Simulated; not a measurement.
## Strength of the O–Ge bond: Ge(OH)3 → Ge(OH)2 + OH

Species: Ge(OH)3, doublet; Ge(OH)2, singlet; OH, doublet. 

Shapes, held fixed at every level: PBE0-D4/def2-TZVP. Flexible molecules stand in one conformer, not always the lowest. Programs: an electronic-structure code. The zero-point and thermal change to 298 K, harmonic and unscaled (PBE0-D4/def2-TZVP), is -10.5 kJ/mol.

| level | kind | ΔH(298 K) (kJ/mol) | less CCSD(T)/def2-TZVPP | core time (sum over the molecules) |
| --- | --- | --- | --- | --- |
| HF/def2-TZVPP | Hartree–Fock | +150.2 | -74.9 | – |
| PBE-D4/def2-TZVPP | GGA | +233.1 | +8.0 | 7.3 s |
| B3LYP-D4/def2-TZVPP | global hybrid | +207.8 | -17.3 | 9.8 s |
| PBE0-D4/def2-TZVPP | global hybrid | +227.4 | +2.3 | 8.1 s |
| wB97M-V/def2-TZVPP | range-separated hybrid | +217.5 | -7.6 | 24 s |
| wB97X-V/def2-TZVPP | range-separated hybrid | +223.9 | -1.2 | 19 s |
| CCSD/def2-TZVPP | coupled cluster or CI | +217.6 | -7.5 | – |
| CCSD(T)/def2-TZVPP | coupled cluster or CI | +225.1 | 0.0 | 5.2 min |

The highest level, CCSD(T)/def2-TZVPP, gives ΔH(298 K) = +225.1 kJ/mol; the levels span +150.2 to +233.1. A fragment pairs its electrons up again, so this isn't a typical strength of such a bond. The column of differences is taken from that level and isn't an error. No measured value is set beside it here. Open shells run unrestricted unless RO is named. Relativity is left out for Ge unless named. Correlated rows may include outer-core shells of Ge, which these sets cover unevenly. Core time is wall time times threads, on shared x86 and Arm servers, and rough.

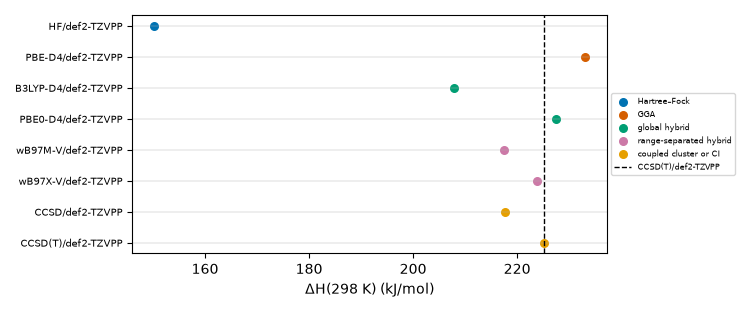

The values of the table, level by level.

Cost: 21 timed runs behind this (inputs of 2 to 7 atoms) needed 0.36 to 69 s of wall time each (median 1.4 s), on 2 to 4 threads of AMD EPYC 7R13 (where recorded). Among them: PBE-D4/def2-TZVPP single point (3 runs), 0.61 to 1.2 s each; B3LYP-D4/def2-TZVPP single point (3 runs), 0.36 to 1.9 s each; wB97M-V/def2-TZVPP single point (3 runs), 1.1 to 4.5 s each; PBE0-D4/def2-TZVP vibrational analysis (3 runs), 2.7 to 34 s each. Each time covers all that its run computed. Some hosts were shared, and the program was a development build.
